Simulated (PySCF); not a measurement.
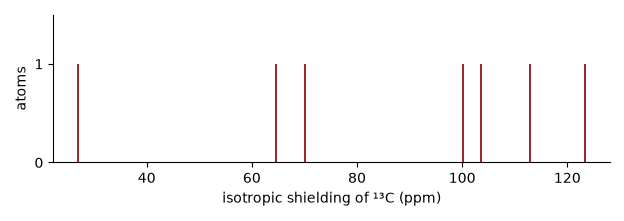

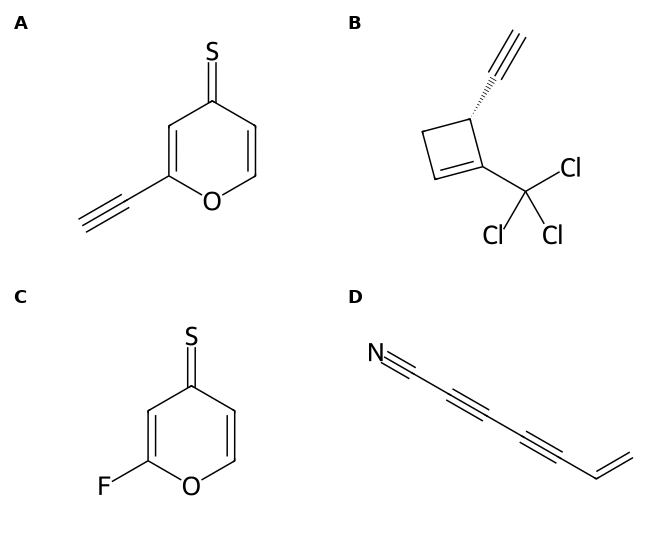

The sticks are computed shieldings of one of the molecules, for one fixed geometry (PBE0-D3(BJ)/def2-SVP) without averaging over rotations. Low shielding means a high chemical shift. Method: GIAO PBE0/pcSseg-1 NMR shielding, non-relativistic, IEF-PCM water (PySCF 2.14.0).

Question: Which molecule gives this pattern?

Answer: D, `C=CC#CC#CC#N`. Its 7 C atoms give lines at 27.0, 64.6, 70.1, 100.1, 103.5, 112.8, 123.3 ppm.

Timing: 4 timed runs behind this (PBE0/pcSseg-1 NMR shielding; inputs of 11 to 15 atoms) needed 21 to 72 s of wall time each, on one thread (processor not recorded).
